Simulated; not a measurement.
**Al2F4H2: density, localisation and related maps**

```xyz
8

Al   -2.0538    0.3393    0.2113
Al   -0.4755   -1.9118   -0.3659
F    -3.5103    0.3293   -0.5797
F    -1.7509   -1.3587    0.8256
F     0.9812   -1.9018    0.4249
F    -0.7783   -0.2138   -0.9803
H    -1.5752    1.4618    1.1806
H    -0.9541   -3.0342   -1.3354
```

Geometry: PBE0-D4/def2-SVP.

These are results of isolated molecule in a Gaussian basis; Kohn-Sham density functional theory, functional PBE0, not measurements.

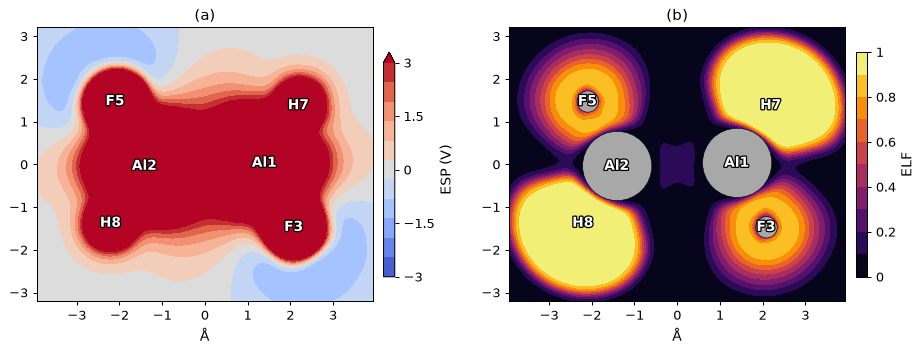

Figure 1. (a) electrostatic potential; (b) ELF on the plane of atoms F5, Al2 and H8. Grey discs cover the atomic cores in the ELF map.

What does the map show?

The section cuts through Al, F and H sites. Al–F (1.66 Å): the ELF peaks at about 0.85 in the valence shell of F, 0.6 Å from its nucleus, and is about 0.30 at the midpoint. Al–H (1.56 Å): the ELF climbs to about 1 towards the hydrogen. The ELF also peaks beside F3 and F5, away from the bonds: lone-pair regions. In this plane, outside the dense part of the molecule, the potential is most negative (−1.3 V) near F3 and F5.

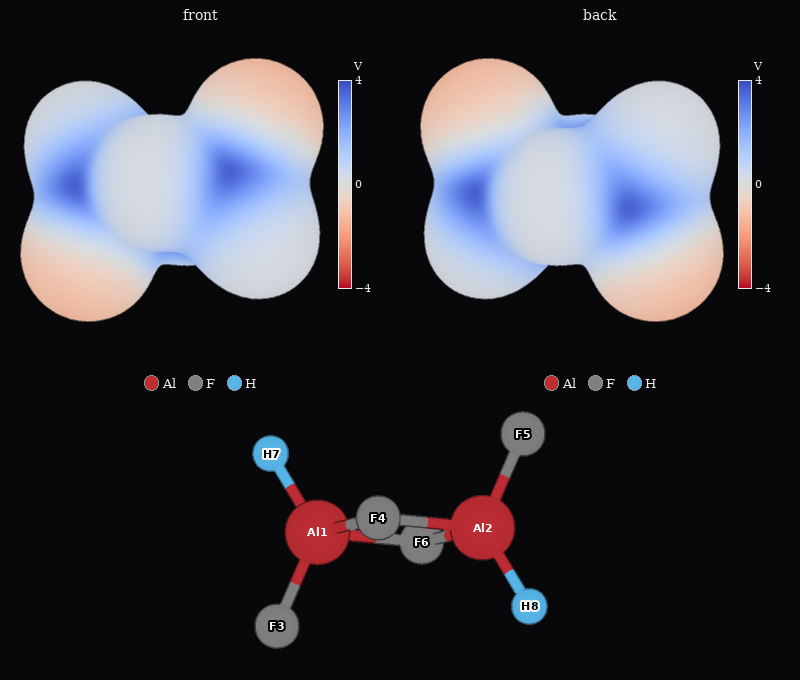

Figure 2. The molecular electrostatic potential painted on the density surface at 0.002 e/bohr³, seen from the front and from behind; the colour scale runs from red (negative) to blue (positive). The bare structure is drawn below in the same view.

Describe the electrostatic potential map.

The most negative region (about −1.2 V) lies over F3 and F5, the most positive (about +3.5 V) over Al1 and Al2.

What dipole moment does the calculation give?

Its dipole moment is zero.

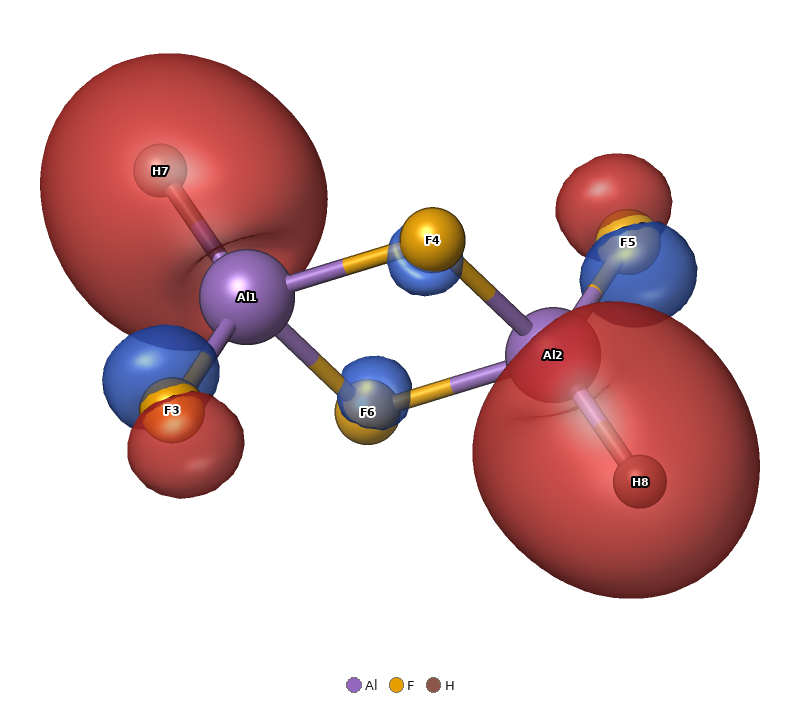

Figure 3. The HOMO−1 at ±0.1 Å⁻³ᐟ² (blue and red are the two phases), seen at an oblique angle.

Describe this orbital and give its energy.

It lies mainly on H7 (about 25 %), H8 (about 25 %), Al1 (about 20 %) and Al2 (about 20 %); it is gerade (even under inversion). Its energy is −10.33 eV.

Cost: the run behind this (8 atoms in its input) took 4.5 s of wall time on 2 threads of Arm Neoverse V2. The command was `dft run input.yaml --threads 2 --pin off --max-ram 5220MiB --events-out events.jsonl --progress --plain --runs-dir runs`. The host was shared, and the program was a development build.
